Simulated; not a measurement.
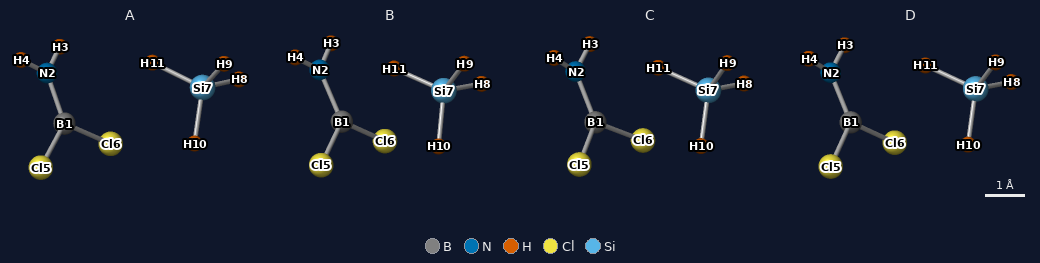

4 geometries from one relaxation of BSiNH$_{6}$Cl$_{2}$, in shuffled order. The picture is a ball-and-stick view, seen at a tilt.

The run was meant to prepare an end point of a later path (reaction) calculation, from a guessed geometry; whether the relaxed structure still is that end point isn't judged here.

All numbers below come from RKS PBE/6-31G*. Settings: no spin polarisation; force threshold 0.03 eV/Å; at most 50 steps.

Put them in the order of the run, from the start to the converged end.

Answer. B, C, D, A. They are steps 0, 1, 3, 6, at +9.38 kcal/mol, +4.11 kcal/mol, +0.79 kcal/mol relative to the last. The atom that moves furthest after the best rigid fit is Cl5 (0.59 Å). By element the largest moves are Cl 0.59 Å, H 0.58 Å, Si 0.55 Å, B 0.50 Å, N 0.38 Å. Near-neighbour distances that change, for instance: B1–N2 1.471 → 1.397 Å, Si7–H11 1.473 → 1.499 Å, Si7–H8 1.505 → 1.498 Å, B1–Cl6 1.775 → 1.780 Å. The energy falls by 9.38 kcal/mol in 6 geometry steps. The largest force component goes from 2.3 to 0.022 eV/Å. Cost: 9 s on 2 threads of Intel(R) Xeon(R) 6975P-C (Granite Rapids) (shared host), peak memory 0.17 GiB.

Limits of the set-up: the start holds two separate molecules, 2.3 Å apart at their closest, whose relative position is a soft coordinate and is computed without a dispersion correction.
